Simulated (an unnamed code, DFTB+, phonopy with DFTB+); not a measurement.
**AgBi2 (Fm-3m): cheap methods against DFT phonons**

What does a cheap method lose on the vibrations of AgBi2 (Fm-3m)?

Main program and level: unnamed code; DFT LDA, scalar-relativistic, plane waves, PAW (first level).

The structure was built from a prototype and need not be the compound's stable phase.

### 1. The starting structure

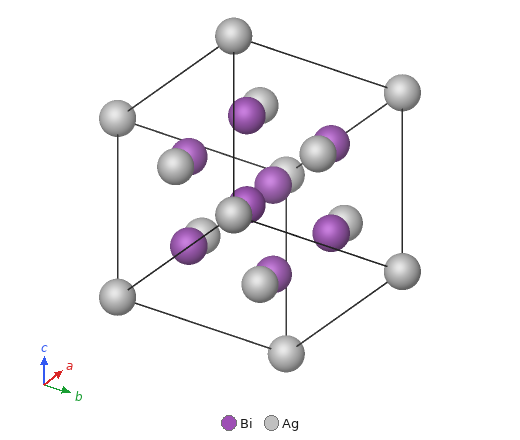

The starting structure, seen from a free direction (bismuth purple, silver light grey). This picture shows the conventional cell, with its axes. Some periodic images of atoms are drawn too.

### 2. A probe with smearing

A cheap run with smearing and empty bands tells whether the crystal has a gap, which sets the smearing width and the k meshes later on.

Input file input.yaml:

```yaml
crystal:
  lattice:
    - [-3.37955, 0.0, 3.37955]
    - [0.0, 3.37955, 3.37955]
    - [-3.37955, 3.37955, 0.0]
  atoms:
    - { symbol: Bi, position: [0.75, 0.75, 0.75] }
    - { symbol: Bi, position: [0.25, 0.25, 0.25] }
    - { symbol: Ag, position: [0.0, 0.0, 0.0] }
kpoints:
  mp_grid: { grid: [6, 6, 6] }
hamiltonian:
  xc: lda
scf:
  occupations: { method: gaussian, width: 0.1 }
output:
  forces: true
  stress: true
  eigenvalues: true
```

The run is started by

```bash
dft run input.yaml --threads 2 --pin off --max-ram 5120MiB --backend cpu --events-out ev --progress --plain --runs-dir out
```

Numbers of over 12 decimals in the logs are rounded to 6 here.

The log of the run:

```text
Engine: dft, x86_64-unknown-linux-gnu
Pseudopotentials: kind: paw
Pseudopotential: Bi, paw, valence charge 15, recommended cutoff 420 eV (normal), Bi.paw
Pseudopotential: Ag, paw, valence charge 19, recommended cutoff 420 eV (normal), Ag.paw
Functional definition: SPW92
  exchange = slater_x
  correlation = pw_c
Crystal: 3 atoms, lattice volume = 77.198 Å³
Basis set: ecut = 420 eV, 1459 PW (Γ)
Bands: 30, of which v1, the nominal top of the filled ones, is band 25 counted from 1 (24 counted from 0)
Symmetry: 48 space group operations
Space group: Fm-3m (ITA 225), of the structure as read, at distance tolerance 4.3e-5 Å
k-points: 16 of 216
Non-local potential: Bi, projectors of the file, l = 0: 2, l = 1: 2, l = 2: 2, l = 3: 2
Non-local potential: Ag, projectors of the file, l = 0: 3, l = 1: 2, l = 2: 2, l = 3: 1
PAW form: soft (Blöchl's): semilocal exchange-correlation on the pseudo side does not see the compensation charge
[...]
E_closure    = 0.000000  (closes the sum)
  Σ components = -31629.647428   (vs F -31629.647428, Δ=0.00e0)
--- Forces (eV/Å), atoms counted from 1 ---
  atom   1  Bi     0.00000000     0.00000000    -0.00000000
  atom   2  Bi     0.00000000     0.00000000     0.00000000
  atom   3  Ag     0.00000000     0.00000000    -0.00000000
  max |Σ_I F_I| component: 2.20e-17 eV/Å
--- Stress (GPa, compression-positive) ---
        4.996950       0.000000      -0.000000
        0.000000       4.996950       0.000000
        0.000000       0.000000       4.996950
  P = ⅓ Tr σ = 4.9969 GPa (49.969 kbar)
--- Band table (eV; the first three rows and the last of 16) ---
  k-point 0: bands = [... 21 lower, 12.7152, 12.7152, 12.7152, 14.4660, 14.4660, 14.4660, 15.8683, 16.6956, ... 1 higher]
  k-point 1: bands = [... 21 lower, 11.5085, 12.3941, 12.3941, 13.5460, 14.1982, 14.1983, 16.5000, 17.2357, ... 1 higher]
  k-point 2: bands = [... 21 lower, 10.5852, 11.8545, 11.8545, 12.4752, 13.6797, 13.6797, 17.4755, 18.6915, ... 1 higher]
  k-point 15: bands = [... 21 lower, 8.2087, 9.2433, 11.0761, 14.3697, 15.6769, 17.3540, 18.1314, 18.6237, ... 1 higher]
[key lines of the parts left out:]
SCF converged after 6 iterations
Free energy (F): -31629.647428 eV
Fermi energy:    13.466063 eV
```

The job ended after 0.55 s (2 threads of AMD EPYC 9R45, shared host; peak memory 0.4 GiB; 1 s of CPU time).

Worked out from the results:

```yaml
pressure: 4.997 GPa
volume_per_atom: 25.73 Å³
gap_on_the_k_mesh: 0 eV
```

No gap opens on this mesh, so smearing is kept; the start stands at 5.0 GPa.

### 3. Relaxation

Harmonic phonons need atoms free of forces, and the cell at zero pressure is wanted, so the reference level first brings cell and atoms to rest.

input.yaml, as its differences from that of step 2:

```diff
@@ -10,3 +10,3 @@
 kpoints:
-  mp_grid: { grid: [6, 6, 6] }
+  mp_grid: { grid: [10, 10, 10] }
 hamiltonian:
@@ -19 +19,6 @@
   eigenvalues: true
+relax:
+  adjacent_minimum: "off"
+  f_tol: 0.005
+  max_steps: 80
+  cell: { stress_tol: 0.05 }
```

The log of the run:

```text
[...]
Crystal: 3 atoms, lattice volume = 77.198 Å³
Basis set: ecut = 420 eV, 1459 PW (Γ)
Bands: 30, of which v1, the nominal top of the filled ones, is band 25 counted from 1 (24 counted from 0)
Symmetry: 48 space group operations
[...]
k-points: 47 of 1000
[...]
SCF iter   1: F=—  HF=-31629.663792 eV  |F-HF|=—  |Δ(HF+E_count)|=         —  Δρ=9.60e-3  dr2=6.75e-2  ethr=1.77e-3  ⟨swp⟩=6.2  Hψ=5793  notcnv=0
[...]
SCF iter   6: F=-31629.648604 eV  HF=-31629.648604 eV  |F-HF|=5.46e-9  |Δ(HF+E_count)|=   2.60e-7  Δρ=6.60e-6  dr2=1.73e-8  ethr=2.04e-10  ⟨swp⟩=9.0  Hψ=8094  notcnv=0
SCF 1 converged in 6 iterations: F = -31629.648604 eV  dr2 = 1.73e-8
[...]
relax step   1: F+E_penalty+E_count = -31629.64860418 eV  Δ(F+E_penalty+E_count) = +0.000e0 eV  max|allowed force component| = 1.148e-17 eV/Å  Δτ_max = 0.0000 Å  P = +5.051 GPa  Ω = 77.198 Å³  (6 SCF iters, dr2 threshold 1.00e-7 eV, accepted)
[...]
relax step   2: F+E_penalty+E_count = -31629.64488675 eV  Δ(F+E_penalty+E_count) = +3.717e-3 eV  max|allowed force component| = 2.467e-17 eV/Å  Δτ_max = 0.0000 Å  P = -3.994 GPa  Ω = 87.652 Å³  energy of the carried Pulay correction = -1.691e-3 eV  (6 SCF iters, dr2 threshold 3.00e-7 eV, rejected (line search))
[...]
relax step   4: F+E_penalty+E_count = -31629.72000794 eV  Δ(F+E_penalty+E_count) = -1.311e-4 eV  max|allowed force component| = 1.927e-17 eV/Å  Δτ_max = 0.0000 Å  P = -0.009 GPa  Ω = 82.074 Å³  energy of the carried Pulay correction = -8.163e-4 eV  (4 SCF iters, dr2 threshold 6.98e-8 eV, accepted)
[...]
relax step   5: F+E_penalty+E_count = -31629.72072244 eV  Δ(F+E_penalty+E_count) = -7.145e-4 eV  max|allowed force component| = 9.541e-18 eV/Å  Δτ_max = 0.0000 Å  P = -0.015 GPa  Ω = 82.074 Å³  stress off target by 1.52e-2 GPa  SCF on the basis re-selected at this cell (its energy is not comparable with the rows above)  (6 SCF iters)
basis re-selected at this cell: Δ(F+E_penalty+E_count) = -7.145e-4 eV, ΔP = -0.007 GPa vs the last step (what re-selecting the basis moved, of the pressure what is left beyond the Pulay correction that the steps carried, after the strain that the cell walked since its last selection, with what the two solves' SCF thresholds leave and, on support functions, any second-order correction that the steps lacked; it is no measure of the basis error at this ecutwfc). The dense FFT grid was sized anew with the basis: this SCF ran on 36×36×36 points, the steps before it on 32×32×32, so part of this shift can come from that change (see relax.cell in the input reference). [rest of the remark cut]
SCF converged after 6 iterations
Free energy (F): -31629.720722 eV
[...]
Internal energy: -31629.710415 eV  (E = F + TS)
E sigma→0 (E₀):  -31629.715569 eV
Entropy (-TS):   -0.010307 eV (-3.436 meV/atom)
Fermi energy:    12.222543 eV
[...]
--- Stress (GPa, compression-positive) ---
       -0.015241       0.000000      -0.000000
        0.000000      -0.015241      -0.000000
        0.000000      -0.000000      -0.015241
  P = ⅓ Tr σ = -0.0152 GPa (-0.152 kbar)
--- Band table (eV; the first three rows and the last of 47) ---
  k-point 0: bands = [... 21 lower, 11.6036, 11.6036, 11.6036, 13.3300, 13.3300, 13.3300, 14.3964, 15.6205, ... 1 higher]
  k-point 1: bands = [... 21 lower, 11.1082, 11.4924, 11.4924, 12.7498, 13.2276, 13.2276, 15.1835, 15.8033, ... 1 higher]
  k-point 2: bands = [... 21 lower, 10.1973, 11.2316, 11.2316, 12.1267, 12.9529, 12.9529, 15.4512, 16.3534, ... 1 higher]
  k-point 46: bands = [... 21 lower, 7.3485, 8.3835, 10.5877, 12.4536, 14.9594, 15.9537, 16.6231, 16.8843, ... 1 higher]
--- Relaxed structure (4 steps of the walk, 3 accepted, 1 SCFs on fresh bases) ---
  F+E_penalty+E_count = -31629.72072244 eV   max|allowed force component| = 9.541e-18 eV/Å   (the final SCF, on the basis selected at the relaxed cell)
  cell:  # Å, volume = 82.0738 Å³
    - [-3.449251, 0, 3.449251]
    - [0, 3.449251, 3.449251]
    - [-3.449251, 3.449251, 0]
  atoms:
    - { symbol: Bi, position: [0.750000, 0.750000, 0.750000] }
    - { symbol: Bi, position: [0.250000, 0.250000, 0.250000] }
    - { symbol: Ag, position: [0, 0, 0] }
```

Elapsed: 6.3 s, on 2 threads; peak memory 0.49 GiB; 12 s of CPU time.

The steps of the relaxation:

| step | energy less that of the first step (eV) | largest force component (eV/Å) | pressure (GPa) | volume (Å³) |
| --- | --- | --- | --- | --- |
| 1 | 0.0000 | 0.0000 | 5.05 | 77.20 |
| 2 | 0.0037 | 0.0000 | -3.99 | 87.65 |
| 3 | -0.0713 | 0.0000 | -0.17 | 82.26 |
| 4 | -0.0714 | 0.0000 | -0.01 | 82.07 |
| 5* | -0.0721 | 0.0000 | -0.02 | 82.07 |

Relaxation steps marked * repeat the geometry before them on a plane-wave basis chosen anew for their cell, so energy and pressure can jump there. Relaxation step 2 was tried and not accepted.

Forces are held to the 48 operations that the run works with; a distortion that breaks them can't arise in this run.

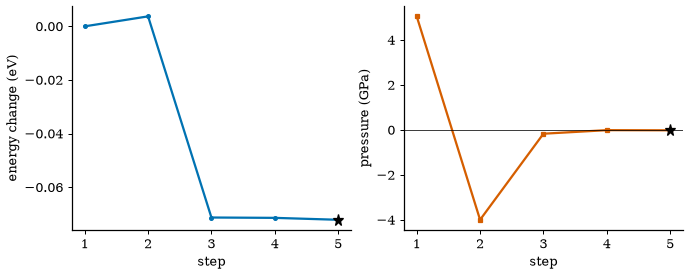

Energy and pressure along the relaxation. Stars mark steps on a basis chosen anew.

| conventional cell, symmetrised | before | after | change |
| --- | --- | --- | --- |
| a (Å) | 6.759 | 6.899 | +2.1 % |
| b (Å) | 6.759 | 6.899 | +2.1 % |
| c (Å) | 6.759 | 6.899 | +2.1 % |
| volume (Å³/atom) | 25.73 | 27.36 | +6.3 % |

The relaxed structure:

```cif
data_structure
_symmetry_space_group_name_H-M 'P 1'
_symmetry_Int_Tables_number 1
_cell_length_a 4.8780
_cell_length_b 4.8780
_cell_length_c 4.8780
_cell_angle_alpha 60.000
_cell_angle_beta 60.000
_cell_angle_gamma 60.000
_cell_volume 82.07
loop_
_atom_site_label
_atom_site_type_symbol
_atom_site_fract_x
_atom_site_fract_y
_atom_site_fract_z
_atom_site_occupancy
Bi1 Bi 0.75000 0.75000 0.75000 1
Bi2 Bi 0.25000 0.25000 0.25000 1
Ag3 Ag 0.00000 0.00000 0.00000 1
```

Worked out from the results:

```
pressure        : -0.01524 GPa
volume per atom : 27.36 Å³
```

### 4. Tight relaxation

Linear response wants forces and stress near zero, so the relaxation is tightened. Mesh or smearing change with it, which can move the cell a little.

Input file input.yaml:

```yaml
crystal:
  lattice:
    - [-3.4492513993, 0.0, 3.4492513993]
    - [0.0, 3.4492513993, 3.4492513993]
    - [-3.4492513993, 3.4492513993, 0.0]
  atoms:
    - { symbol: Bi, position: [0.75, 0.75, 0.75] }
    - { symbol: Bi, position: [0.25, 0.25, 0.25] }
    - { symbol: Ag, position: [0.0, 0.0, 0.0] }
kpoints:
  mp_grid: { grid: [12, 12, 12] }
hamiltonian:
  xc: lda
scf:
  occupations: { method: methfessel_paxton, width: 0.15 }
output:
  forces: true
  stress: true
  eigenvalues: true
relax:
  adjacent_minimum: "off"
  f_tol: 0.001
  max_steps: 60
  cell: { stress_tol: 0.01 }
```

The log of the run:

```text
[...]
Crystal: 3 atoms, lattice volume = 82.074 Å³
Basis set: ecut = 420 eV, 1639 PW (Γ)
Bands: 30, of which v1, the nominal top of the filled ones, is band 25 counted from 1 (24 counted from 0)
Symmetry: 48 space group operations
[...]
k-points: 72 of 1728
[...]
SCF iter   1: F=—  HF=-31629.743405 eV  |F-HF|=—  |Δ(HF+E_count)|=         —  Δρ=9.44e-3  dr2=7.06e-2  ethr=1.77e-3  ⟨swp⟩=5.9  Hψ=8583  notcnv=0
[...]
SCF iter   6: F=-31629.727887 eV  HF=-31629.727887 eV  |F-HF|=7.71e-10  |Δ(HF+E_count)|=   1.78e-7  S|Δr|=    0.00e0  Δρ=3.39e-6  dr2=3.57e-9  ethr=2.04e-10  ⟨swp⟩=8.7  Hψ=11397  notcnv=0
SCF 1 converged in 6 iterations: F = -31629.727887 eV  dr2 = 3.57e-9
[...]
relax step   1: F+E_penalty+E_count = -31629.72788692 eV  Δ(F+E_penalty+E_count) = +0.000e0 eV  max|allowed force component| = 1.234e-17 eV/Å  Δτ_max = 0.0000 Å  P = -0.052 GPa  Ω = 82.074 Å³  (6 SCF iters, dr2 threshold 1.00e-7 eV, accepted)
[...]
relax step   2: F+E_penalty+E_count = -31629.72790657 eV  Δ(F+E_penalty+E_count) = -1.965e-5 eV  max|allowed force component| = 2.159e-17 eV/Å  Δτ_max = 0.0000 Å  P = +0.046 GPa  Ω = 81.960 Å³  energy of the carried Pulay correction = +1.749e-5 eV  (4 SCF iters, dr2 threshold 6.86e-9 eV, accepted)
[...]
relax step   4: F+E_penalty+E_count = -31629.72790149 eV  Δ(F+E_penalty+E_count) = +4.596e-6 eV  max|allowed force component| = 4.009e-17 eV/Å  Δτ_max = 0.0000 Å  P = -0.000 GPa  Ω = 82.014 Å³  stress off target by 8.82e-5 GPa  SCF on the basis re-selected at this cell (its energy is not comparable with the rows above)  (4 SCF iters)
basis re-selected at this cell: Δ(F+E_penalty+E_count) = +4.596e-6 eV, ΔP = -0.000 GPa vs the last step (what re-selecting the basis moved, of the pressure what is left beyond the Pulay correction that the steps carried, after the strain that the cell walked since its last selection, with what the two solves' SCF thresholds leave and, on support functions, any second-order correction that the steps lacked; it is no m [...]
SCF converged after 4 iterations
Stability not checked: this state was not tested for a lower state beside it, because cold or Methfessel-Paxton smearing, or corrected tetrahedra, fill the levels in a way that the test cannot read (fill_not_monotonic; see scf.lower_state_search)
Free energy (F): -31629.727901 eV
[...]
Internal energy: -31629.726596 eV  (E = F + TS)
E sigma→0 (E₀):  -31629.727575 eV
Entropy (-TS):   -0.001306 eV (-0.435 meV/atom)
Fermi energy:    12.260505 eV
[...]
--- Stress (GPa, compression-positive) ---
       -0.000088       0.000000      -0.000000
        0.000000      -0.000088      -0.000000
       -0.000000      -0.000000      -0.000088
  P = ⅓ Tr σ = -0.0001 GPa (-0.001 kbar)
--- Band table (eV; the first three rows and the last of 72) ---
  k-point 0: bands = [... 21 lower, 11.6158, 11.6158, 11.6158, 13.3428, 13.3428, 13.3428, 14.4120, 15.6329, ... 1 higher]
  k-point 1: bands = [... 21 lower, 11.2577, 11.5368, 11.5368, 12.8754, 13.2716, 13.2716, 15.0907, 15.7594, ... 1 higher]
  k-point 2: bands = [... 21 lower, 10.5026, 11.3390, 11.3390, 12.3445, 13.0699, 13.0699, 15.3694, 16.1446, ... 1 higher]
  k-point 71: bands = [... 21 lower, 7.3477, 8.3931, 11.4911, 11.4911, 15.3841, 15.9699, 16.3968, 16.6363, ... 1 higher]
--- Relaxed structure (3 steps of the walk, 3 accepted, 1 SCFs on fresh bases) ---
[...]
cell:  # Å, volume = 82.0135 Å³
    - [-3.448407, 0, 3.448407]
    - [0, 3.448407, 3.448407]
    - [-3.448407, 3.448407, 0]
  atoms:
    - { symbol: Bi, position: [0.750000, 0.750000, 0.750000] }
    - { symbol: Bi, position: [0.25, 0.25, 0.25] }
    - { symbol: Ag, position: [0, 0, 0] }
```

It took 7.1 s on 2 threads; peak memory 0.53 GiB.

Little changed from the start: no atom moved by 0.005 Å and no cell edge by 0.1 %.

Worked out from the results:

| Quantity | Value |
| --- | --- |
| pressure | -8.82e-5 GPa |
| volume per atom | 27.34 Å³ |

The pressure is down to 8.8e-5 GPa, small enough for phonons.

(Part 1 of 3 ends here.)

[Host names and launcher messages were left out of these logs when they were recorded.]

[Logs are printed without paths, hosts, clocks, repeated set-up lines and the standing remarks that a program may print on its own settings, such as how far it seeks lower states.]

[Hosts, paths, dates, database ids (printed as entryN), source tags and the programs' standing remarks are cut or masked in the printed files.]
